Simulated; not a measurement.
# Molecular dynamics, with input and output: SiH$_{3}$O$_{3}$F (part 1 of 3)

SiH$_{3}$O$_{3}$F, computed with RKS PBE0-D4/6-31G*.

It belongs to a series of runs on one base structure; here: dynamics from the start. Figures and captions count atoms from 1; the log counts them from 0 in places.

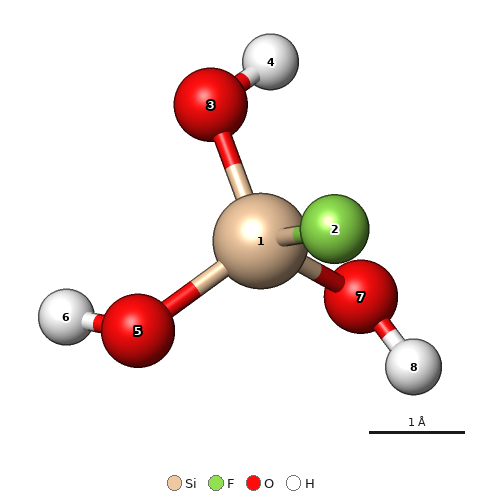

**Figure 1.** The structure as given in the input (ball-and-stick view, seen at a tilt; atoms are numbered from 1 in the order of the input). Bond lengths as drawn: F–Si 1.60 Å, H–O 0.96 Å and O–Si 1.63 to 1.64 Å.

Input
```yaml
crystal:
  periodic: [false, false, false]
  atoms:
    - { symbol: Si, position_ang: [-0.108502, -0.09311, 0.090303] }
    - { symbol: F, position_ang: [0.050815, -0.015695, 1.67639] }
    - { symbol: O, position_ang: [1.303443, 0.097223, -0.710287] }
    - { symbol: H, position_ang: [1.778367, -0.725427, -0.876623] }
    - { symbol: O, position_ang: [-1.103587, 1.144731, -0.293261] }
    - { symbol: H, position_ang: [-0.990385, 1.481379, -1.189404] }
    - { symbol: O, position_ang: [-0.654121, -1.595045, -0.28805] }
    - { symbol: H, position_ang: [-1.368829, -1.942556, 0.257732] }
basis:
  gaussian: { orbitals: "6-31G*" }
hamiltonian:
  xc: pbe0
  dispersion: d4
md:
  timestep: 0.5
  n_steps: 150
  ensemble: nvt_langevin
  temperature: 1500.0
  initial_velocities: maxwell_boltzmann
  seed: 647714
  friction: 0.005
```

Launch command:
```bash
dft run input.yaml --threads 1 --pin off --max-ram 2048MiB --backend cpu --events-out ev --progress --plain --runs-dir out
```

Output
```
Engine: dft, aarch64-unknown-linux-gnu
Functional definition: PBE0
  parameter a = 0.25
  parameter kappa = 0.804
  parameter beta = 0.06672455060314922
  exchange = (1 - a)*pbe_x(kappa = kappa, mu = beta*pi^2/3) + a*exact_x
  correlation = pbe_c(beta = beta)
817 factors; integrals over basis functions are off by at most 3.2e-4 eV
mean field evaluation 1: about -16767.3758 eV, gradient 7.6e1 eV
mean field evaluation 2: about -16760.0598 eV, gradient 1.0e2 eV
mean field evaluation 4: about -16776.7367 eV, gradient 2.5e0 eV
mean field evaluation 8: about -16776.7640 eV, gradient 4.4e-2 eV
mean field -16776.76401905 eV, -616.5347060011 hartree, gradient 6.7e-5 eV, S^2 0.000000; 0 other end points of the search recorded, 0 dependent functions left out
the calculation of the forces begins
reference -16776.76404379 eV, -616.5347069104 hartree; 25, 25 occupied and 60, 60 virtual orbitals, 817 factors
md step     0: t =     0.00 fs  T =  1312.5 K  F+E_penalty+E_count = -16776.88985727 eV  E_kin = 1.357230 eV  (24 SCF iters)
these checks for a lower state are left out or cut short: starts, cluster_reference, orbital_swaps, neighbouring_geometries, increment
817 factors; integrals over basis functions are off by at most 3.3e-4 eV
mean field evaluation 16: about -16776.7281 eV, gradient 9.0e-3 eV
mean field -16776.74684732 eV, -616.5340749516 hartree, gradient 6.5e-6 eV, S^2 0.000000; 0 other end points of the search recorded, 0 dependent functions left out
the calculation of the forces begins
reference -16776.74687206 eV, -616.5340758606 hartree; 25, 25 occupied and 60, 60 virtual orbitals, 817 factors
md step     1: t =     0.50 fs  T =  1266.4 K  F+E_penalty+E_count = -16776.87266186 eV  E_kin = 1.309557 eV  (28 SCF iters, 3 dispersion substeps)
[... from here on the SCF iterations and repeated set-up lines of each step are left out, up to the last step ...]
md step     2: t =     1.00 fs  T =  1217.2 K  F+E_penalty+E_count = -16776.83114289 eV  E_kin = 1.258656 eV  (28 SCF iters, 3 dispersion substeps)
md step     3: t =     1.50 fs  T =  1176.4 K  F+E_penalty+E_count = -16776.78290215 eV  E_kin = 1.216487 eV  (27 SCF iters, 3 dispersion substeps)
md step     4: t =     2.00 fs  T =  1136.3 K  F+E_penalty+E_count = -16776.74226680 eV  E_kin = 1.175051 eV  (29 SCF iters, 3 dispersion substeps)
md step     5: t =     2.50 fs  T =  1156.7 K  F+E_penalty+E_count = -16776.72116629 eV  E_kin = 1.196100 eV  (28 SCF iters, 3 dispersion substeps)
md step     6: t =     3.00 fs  T =  1113.2 K  F+E_penalty+E_count = -16776.71313111 eV  E_kin = 1.151110 eV  (29 SCF iters, 3 dispersion substeps)
md step     7: t =     3.50 fs  T =  1093.5 K  F+E_penalty+E_count = -16776.70670499 eV  E_kin = 1.130805 eV  (28 SCF iters, 3 dispersion substeps)
md step     8: t =     4.00 fs  T =  1071.7 K  F+E_penalty+E_count = -16776.69240908 eV  E_kin = 1.108231 eV  (29 SCF iters, 3 dispersion substeps)
md step     9: t =     4.50 fs  T =  1055.4 K  F+E_penalty+E_count = -16776.66505861 eV  E_kin = 1.091327 eV  (27 SCF iters, 3 dispersion substeps)
md step    10: t =     5.00 fs  T =   932.0 K  F+E_penalty+E_count = -16776.62397519 eV  E_kin = 0.963788 eV  (27 SCF iters, 3 dispersion substeps)
md step    11: t =     5.50 fs  T =   924.8 K  F+E_penalty+E_count = -16776.57475967 eV  E_kin = 0.956361 eV  (29 SCF iters, 3 dispersion substeps)
md step    12: t =     6.00 fs  T =   864.1 K  F+E_penalty+E_count = -16776.52702004 eV  E_kin = 0.893542 eV  (28 SCF iters, 3 dispersion substeps)
md step    13: t =     6.50 fs  T =   831.2 K  F+E_penalty+E_count = -16776.48943647 eV  E_kin = 0.859523 eV  (29 SCF iters, 3 dispersion substeps)
md step    14: t =     7.00 fs  T =   786.1 K  F+E_penalty+E_count = -16776.46492565 eV  E_kin = 0.812926 eV  (29 SCF iters, 3 dispersion substeps)
md step    15: t =     7.50 fs  T =   816.5 K  F+E_penalty+E_count = -16776.45197190 eV  E_kin = 0.844280 eV  (29 SCF iters, 3 dispersion substeps)
md step    16: t =     8.00 fs  T =   811.3 K  F+E_penalty+E_count = -16776.44666887 eV  E_kin = 0.838959 eV  (28 SCF iters, 3 dispersion substeps)
md step    17: t =     8.50 fs  T =   797.6 K  F+E_penalty+E_count = -16776.44242492 eV  E_kin = 0.824756 eV  (26 SCF iters, 3 dispersion substeps)
md step    18: t =     9.00 fs  T =   816.9 K  F+E_penalty+E_count = -16776.43497945 eV  E_kin = 0.844760 eV  (29 SCF iters, 3 dispersion substeps)
md step    19: t =     9.50 fs  T =   763.9 K  F+E_penalty+E_count = -16776.42351751 eV  E_kin = 0.789951 eV  (29 SCF iters, 3 dispersion substeps)
md step    20: t =    10.00 fs  T =   750.1 K  F+E_penalty+E_count = -16776.41267019 eV  E_kin = 0.775703 eV  (28 SCF iters, 3 dispersion substeps)
md step    21: t =    10.50 fs  T =   785.7 K  F+E_penalty+E_count = -16776.40756336 eV  E_kin = 0.812449 eV  (29 SCF iters, 3 dispersion substeps)
md step    22: t =    11.00 fs  T =   836.9 K  F+E_penalty+E_count = -16776.40855892 eV  E_kin = 0.865444 eV  (30 SCF iters, 3 dispersion substeps)
md step    23: t =    11.50 fs  T =   929.3 K  F+E_penalty+E_count = -16776.41415292 eV  E_kin = 0.960983 eV  (30 SCF iters, 3 dispersion substeps)
md step    24: t =    12.00 fs  T =   918.4 K  F+E_penalty+E_count = -16776.42491932 eV  E_kin = 0.949744 eV  (29 SCF iters, 3 dispersion substeps)
md step    25: t =    12.50 fs  T =  1009.9 K  F+E_penalty+E_count = -16776.43281419 eV  E_kin = 1.044293 eV  (29 SCF iters, 3 dispersion substeps)
md step    26: t =    13.00 fs  T =  1055.9 K  F+E_penalty+E_count = -16776.43264540 eV  E_kin = 1.091845 eV  (29 SCF iters, 3 dispersion substeps)
md step    27: t =    13.50 fs  T =  1065.5 K  F+E_penalty+E_count = -16776.42928156 eV  E_kin = 1.101842 eV  (29 SCF iters, 3 dispersion substeps)
md step    28: t =    14.00 fs  T =  1050.4 K  F+E_penalty+E_count = -16776.42664983 eV  E_kin = 1.086196 eV  (29 SCF iters, 3 dispersion substeps)
md step    29: t =    14.50 fs  T =  1011.1 K  F+E_penalty+E_count = -16776.42657204 eV  E_kin = 1.045583 eV  (27 SCF iters, 3 dispersion substeps)
md step    30: t =    15.00 fs  T =  1019.2 K  F+E_penalty+E_count = -16776.42961226 eV  E_kin = 1.053956 eV  (27 SCF iters, 3 dispersion substeps)
md step    31: t =    15.50 fs  T =  1027.2 K  F+E_penalty+E_count = -16776.43348776 eV  E_kin = 1.062176 eV  (28 SCF iters, 3 dispersion substeps)
md step    32: t =    16.00 fs  T =  1013.4 K  F+E_penalty+E_count = -16776.43326760 eV  E_kin = 1.047916 eV  (28 SCF iters, 3 dispersion substeps)
md step    33: t =    16.50 fs  T =  1041.9 K  F+E_penalty+E_count = -16776.42879402 eV  E_kin = 1.077362 eV  (28 SCF iters, 3 dispersion substeps)
md step    34: t =    17.00 fs  T =  1075.7 K  F+E_penalty+E_count = -16776.42225536 eV  E_kin = 1.112378 eV  (27 SCF iters, 3 dispersion substeps)
md step    35: t =    17.50 fs  T =  1039.1 K  F+E_penalty+E_count = -16776.40615672 eV  E_kin = 1.074462 eV  (28 SCF iters, 3 dispersion substeps)
md step    36: t =    18.00 fs  T =  1047.0 K  F+E_penalty+E_count = -16776.38072284 eV  E_kin = 1.082651 eV  (26 SCF iters, 3 dispersion substeps)
md step    37: t =    18.50 fs  T =  1050.2 K  F+E_penalty+E_count = -16776.34715668 eV  E_kin = 1.086032 eV  (27 SCF iters, 3 dispersion substeps)
md step    38: t =    19.00 fs  T =  1032.1 K  F+E_penalty+E_count = -16776.30534326 eV  E_kin = 1.067299 eV  (28 SCF iters, 3 dispersion substeps)
md step    39: t =    19.50 fs  T =  1001.9 K  F+E_penalty+E_count = -16776.26819909 eV  E_kin = 1.036037 eV  (27 SCF iters, 3 dispersion substeps)
md step    40: t =    20.00 fs  T =   973.2 K  F+E_penalty+E_count = -16776.24954735 eV  E_kin = 1.006389 eV  (28 SCF iters, 3 dispersion substeps)
md step    41: t =    20.50 fs  T =   978.1 K  F+E_penalty+E_count = -16776.23999060 eV  E_kin = 1.011445 eV  (28 SCF iters, 3 dispersion substeps)
md step    42: t =    21.00 fs  T =   998.9 K  F+E_penalty+E_count = -16776.22437308 eV  E_kin = 1.032936 eV  (28 SCF iters, 3 dispersion substeps)
md step    43: t =    21.50 fs  T =   987.6 K  F+E_penalty+E_count = -16776.19616376 eV  E_kin = 1.021260 eV  (28 SCF iters, 3 dispersion substeps)
md step    44: t =    22.00 fs  T =   883.1 K  F+E_penalty+E_count = -16776.15873602 eV  E_kin = 0.913175 eV  (27 SCF iters, 3 dispersion substeps)
md step    45: t =    22.50 fs  T =   835.9 K  F+E_penalty+E_count = -16776.12704768 eV  E_kin = 0.864365 eV  (27 SCF iters, 3 dispersion substeps)
md step    46: t =    23.00 fs  T =   811.8 K  F+E_penalty+E_count = -16776.10421206 eV  E_kin = 0.839477 eV  (28 SCF iters, 3 dispersion substeps)
md step    47: t =    23.50 fs  T =   763.1 K  F+E_penalty+E_count = -16776.08931076 eV  E_kin = 0.789131 eV  (29 SCF iters, 3 dispersion substeps)
md step    48: t =    24.00 fs  T =   754.2 K  F+E_penalty+E_count = -16776.08621472 eV  E_kin = 0.779928 eV  (29 SCF iters, 3 dispersion substeps)
md step    49: t =    24.50 fs  T =   732.5 K  F+E_penalty+E_count = -16776.08732513 eV  E_kin = 0.757501 eV  (29 SCF iters, 3 dispersion substeps)
md step    50: t =    25.00 fs  T =   719.4 K  F+E_penalty+E_count = -16776.08980863 eV  E_kin = 0.743926 eV  (29 SCF iters, 3 dispersion substeps)
md step    51: t =    25.50 fs  T =   726.9 K  F+E_penalty+E_count = -16776.09132411 eV  E_kin = 0.751674 eV  (28 SCF iters, 3 dispersion substeps)
md step    52: t =    26.00 fs  T =   766.0 K  F+E_penalty+E_count = -16776.08629565 eV  E_kin = 0.792133 eV  (29 SCF iters, 3 dispersion substeps)
md step    53: t =    26.50 fs  T =   766.8 K  F+E_penalty+E_count = -16776.07825342 eV  E_kin = 0.792943 eV  (29 SCF iters, 3 dispersion substeps)
md step    54: t =    27.00 fs  T =   776.4 K  F+E_penalty+E_count = -16776.07700730 eV  E_kin = 0.802851 eV  (29 SCF iters, 3 dispersion substeps)
md step    55: t =    27.50 fs  T =   781.7 K  F+E_penalty+E_count = -16776.08935998 eV  E_kin = 0.808349 eV  (26 SCF iters, 3 dispersion substeps)
md step    56: t =    28.00 fs  T =   798.4 K  F+E_penalty+E_count = -16776.11393341 eV  E_kin = 0.825605 eV  (28 SCF iters, 3 dispersion substeps)
md step    57: t =    28.50 fs  T =   872.9 K  F+E_penalty+E_count = -16776.14554183 eV  E_kin = 0.902617 eV  (28 SCF iters, 3 dispersion substeps)
md step    58: t =    29.00 fs  T =   945.1 K  F+E_penalty+E_count = -16776.17433516 eV  E_kin = 0.977286 eV  (27 SCF iters, 3 dispersion substeps)
md step    59: t =    29.50 fs  T =   955.8 K  F+E_penalty+E_count = -16776.19445807 eV  E_kin = 0.988387 eV  (27 SCF iters, 3 dispersion substeps)
md step    60: t =    30.00 fs  T =  1024.5 K  F+E_penalty+E_count = -16776.21082389 eV  E_kin = 1.059374 eV  (28 SCF iters, 3 dispersion substeps)
md step    61: t =    30.50 fs  T =  1098.5 K  F+E_penalty+E_count = -16776.22989324 eV  E_kin = 1.135986 eV  (28 SCF iters, 3 dispersion substeps)
md step    62: t =    31.00 fs  T =  1128.2 K  F+E_penalty+E_count = -16776.25629267 eV  E_kin = 1.166615 eV  (28 SCF iters, 3 dispersion substeps)
md step    63: t =    31.50 fs  T =  1121.8 K  F+E_penalty+E_count = -16776.29253346 eV  E_kin = 1.160063 eV  (27 SCF iters, 3 dispersion substeps)
md step    64: t =    32.00 fs  T =  1219.6 K  F+E_penalty+E_count = -16776.33655774 eV  E_kin = 1.261216 eV  (28 SCF iters, 3 dispersion substeps)
md step    65: t =    32.50 fs  T =  1262.3 K  F+E_penalty+E_count = -16776.38148477 eV  E_kin = 1.305296 eV  (28 SCF iters, 3 dispersion substeps)
md step    66: t =    33.00 fs  T =  1304.5 K  F+E_penalty+E_count = -16776.41812505 eV  E_kin = 1.348965 eV  (28 SCF iters, 3 dispersion substeps)
md step    67: t =    33.50 fs  T =  1351.8 K  F+E_penalty+E_count = -16776.44126394 eV  E_kin = 1.397897 eV  (28 SCF iters, 3 dispersion substeps)
md step    68: t =    34.00 fs  T =  1430.6 K  F+E_penalty+E_count = -16776.45310357 eV  E_kin = 1.479309 eV  (27 SCF iters, 3 dispersion substeps)
md step    69: t =    34.50 fs  T =  1383.6 K  F+E_penalty+E_count = -16776.46429162 eV  E_kin = 1.430754 eV  (28 SCF iters, 3 dispersion substeps)
md step    70: t =    35.00 fs  T =  1413.6 K  F+E_penalty+E_count = -16776.48260973 eV  E_kin = 1.461738 eV  (27 SCF iters, 3 dispersion substeps)
md step    71: t =    35.50 fs  T =  1417.3 K  F+E_penalty+E_count = -16776.50674352 eV  E_kin = 1.465630 eV  (28 SCF iters, 3 dispersion substeps)
md step    72: t =    36.00 fs  T =  1395.6 K  F+E_penalty+E_count = -16776.52849456 eV  E_kin = 1.443189 eV  (28 SCF iters, 3 dispersion substeps)
md step    73: t =    36.50 fs  T =  1434.4 K  F+E_penalty+E_count = -16776.53901438 eV  E_kin = 1.483246 eV  (27 SCF iters, 3 dispersion substeps)
md step    74: t =    37.00 fs  T =  1430.0 K  F+E_penalty+E_count = -16776.53528464 eV  E_kin = 1.478777 eV  (27 SCF iters, 3 dispersion substeps)
md step    75: t =    37.50 fs  T =  1346.8 K  F+E_penalty+E_count = -16776.52339081 eV  E_kin = 1.392682 eV  (28 SCF iters, 3 dispersion substeps)
md step    76: t =    38.00 fs  T =  1354.7 K  F+E_penalty+E_count = -16776.51114756 eV  E_kin = 1.400862 eV  (29 SCF iters, 3 dispersion substeps)
md step    77: t =    38.50 fs  T =  1306.5 K  F+E_penalty+E_count = -16776.50168595 eV  E_kin = 1.351050 eV  (29 SCF iters, 3 dispersion substeps)
md step    78: t =    39.00 fs  T =  1337.4 K  F+E_penalty+E_count = -16776.49435754 eV  E_kin = 1.382972 eV  (29 SCF iters, 3 dispersion substeps)
md step    79: t =    39.50 fs  T =  1403.6 K  F+E_penalty+E_count = -16776.49004890 eV  E_kin = 1.451427 eV  (29 SCF iters, 3 dispersion substeps)
md step    80: t =    40.00 fs  T =  1403.0 K  F+E_penalty+E_count = -16776.48519001 eV  E_kin = 1.450845 eV  (29 SCF iters, 3 dispersion substeps)
md step    81: t =    40.50 fs  T =  1347.1 K  F+E_penalty+E_count = -16776.47444883 eV  E_kin = 1.392974 eV  (28 SCF iters, 3 dispersion substeps)
md step    82: t =    41.00 fs  T =  1323.1 K  F+E_penalty+E_count = -16776.45560862 eV  E_kin = 1.368211 eV  (29 SCF iters, 3 dispersion substeps)
md step    83: t =    41.50 fs  T =  1342.7 K  F+E_penalty+E_count = -16776.43374432 eV  E_kin = 1.388499 eV  (29 SCF iters, 3 dispersion substeps)
md step    84: t =    42.00 fs  T =  1375.4 K  F+E_penalty+E_count = -16776.41849793 eV  E_kin = 1.422242 eV  (29 SCF iters, 3 dispersion substeps)
md step    85: t =    42.50 fs  T =  1426.3 K  F+E_penalty+E_count = -16776.41185291 eV  E_kin = 1.474867 eV  (29 SCF iters, 3 dispersion substeps)
md step    86: t =    43.00 fs  T =  1447.6 K  F+E_penalty+E_count = -16776.41058224 eV  E_kin = 1.496912 eV  (29 SCF iters, 3 dispersion substeps)
md step    87: t =    43.50 fs  T =  1476.2 K  F+E_penalty+E_count = -16776.41133732 eV  E_kin = 1.526513 eV  (29 SCF iters, 3 dispersion substeps)
md step    88: t =    44.00 fs  T =  1514.1 K  F+E_penalty+E_count = -16776.40503553 eV  E_kin = 1.565685 eV  (29 SCF iters, 3 dispersion substeps)
md step    89: t =    44.50 fs  T =  1507.5 K  F+E_penalty+E_count = -16776.38999623 eV  E_kin = 1.558863 eV  (28 SCF iters, 3 dispersion substeps)
md step    90: t =    45.00 fs  T =  1458.2 K  F+E_penalty+E_count = -16776.37451354 eV  E_kin = 1.507915 eV  (29 SCF iters, 3 dispersion substeps)
md step    91: t =    45.50 fs  T =  1391.5 K  F+E_penalty+E_count = -16776.36769848 eV  E_kin = 1.438886 eV  (29 SCF iters, 3 dispersion substeps)
md step    92: t =    46.00 fs  T =  1420.6 K  F+E_penalty+E_count = -16776.36821417 eV  E_kin = 1.469063 eV  (28 SCF iters, 3 dispersion substeps)
md step    93: t =    46.50 fs  T =  1464.2 K  F+E_penalty+E_count = -16776.37288532 eV  E_kin = 1.514112 eV  (26 SCF iters, 3 dispersion substeps)
```

The PBE0-D4/6-31G* dynamics run behind this (8 atoms in its input) took 9.6 min (wall time) on one thread of Arm Neoverse V1, with a peak memory of 0.16 GiB. The host was shared with other jobs. The program was a development build.
